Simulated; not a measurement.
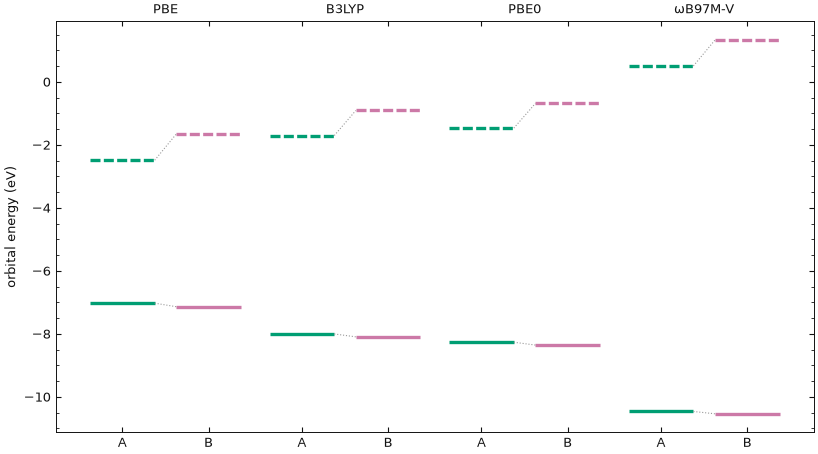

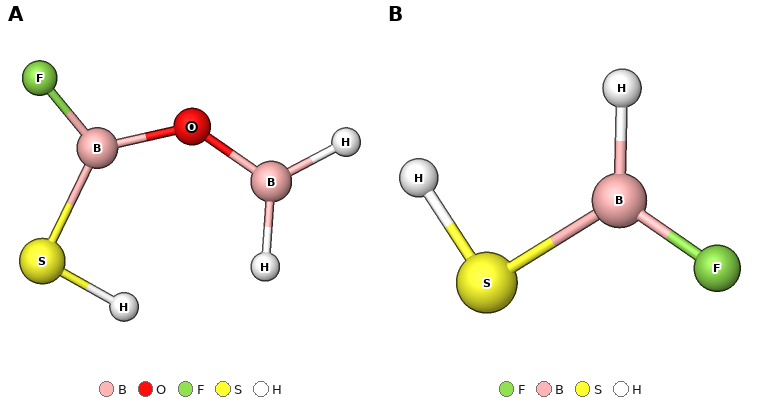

One change: A, B₂H₃SOF (SMILES BOB(F)S), becomes B, BH₂SF (SMILES FBS). BH₂O (bound through O) on B is replaced by H. HOMO (solid) and LUMO (dashed) computed in def2-TZVPP at PBE0-D4/def2-TZVP geometries, both minima by their frequencies, gas phase. Empty levels above zero depend strongly on the basis.

What does the change do to HOMO and LUMO?

PBE: the HOMO falls by 0.11 eV, the LUMO rises by 0.83 eV, and the separation goes from 4.54 to 5.48 eV. B3LYP: the HOMO falls by 0.09 eV, the LUMO rises by 0.80 eV, and the separation goes from 6.30 to 7.19 eV. PBE0: the HOMO falls by 0.09 eV, the LUMO rises by 0.78 eV, and the separation goes from 6.80 to 7.67 eV. ωB97M-V: the HOMO falls by 0.07 eV, the LUMO rises by 0.82 eV, and the separation goes from 10.97 to 11.86 eV.

Do the functionals agree on the effect?

They agree on the direction for both levels; the HOMO shift lies between −0.11 and −0.07 eV and the LUMO shift between 0.78 and 0.83 eV, while the separations themselves differ by up to 6.4 eV between functionals.

Caveats: one conformer of each flexible molecule.
